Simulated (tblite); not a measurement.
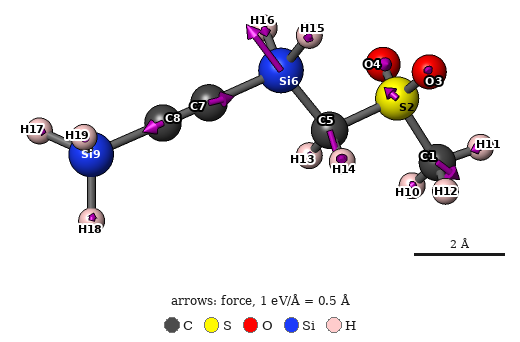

Starting geometry of C₄H₁₀O₂SSi₂ with the computed forces as purple arrows. Style: ball-and-stick. Shown at a tilt.

Theory: GFN2-xTB geometry optimisation, gas phase in tblite 0.8.0. 

Question: Is this structure relaxed? If not, where do the atoms go?

Answer: It isn't relaxed: the largest force vector, on Si6, is 2.73 eV/Å. The final displacements have little in common with the starting forces (cosine between the two patterns 0.28). After 47 geometry steps the energy has fallen by 0.236 eV. The largest move after the best rigid fit is that of O4, 0.14 Å. By element the largest moves are O 0.14 Å, H 0.12 Å, C 0.12 Å, S 0.11 Å, Si 0.09 Å. Near-neighbour distances that change, for instance: C5–Si6 1.823 → 1.906 Å, C1–S2 1.766 → 1.820 Å, Si6–C7 1.890 → 1.854 Å, Si6–H16 1.497 → 1.463 Å. Among the angles between lasting bonds that change: C5–Si6–C7 110.3° → 103.8°, H15–Si6–H16 108.3° → 114.6°, S2–C5–Si6 109.2° → 103.6°. Cost: 0.83 s on 1 thread of Arm Neoverse N1 (shared host).
